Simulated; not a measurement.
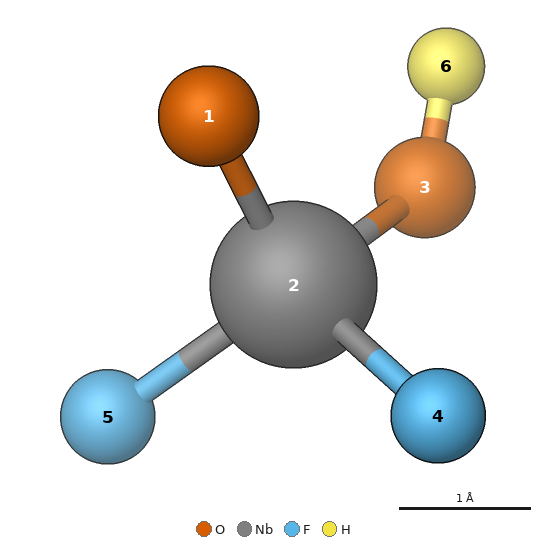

Orthographic view. Atoms fade into the background with distance from the viewer. Charge 0, singlet. Computed geometry: PBE-D4/def2-SVP optimisation. No frequency run is at hand to confirm it as a minimum.

Write a Z-matrix (Å, degrees) in the order of the atom numbers, with these reference atoms: 2 to 1; 3 to 2, 1; 4 to 2, 1, 3; 5 to 2, 1, 3; 6 to 3, 2, 1.

```
O  
Nb   1   1.710
O    2   1.892   1   107.5
F    2   1.881   1   108.2   3   119.1
F    2   1.881   1   108.2   3  -119.1
H    3   0.974   2   130.4   1    -0.1
```

Time and hardware: the run behind this (6 atoms in its input) took 44 s of wall time on 4 threads of AMD EPYC. The host was shared with other jobs. The program was a development build.
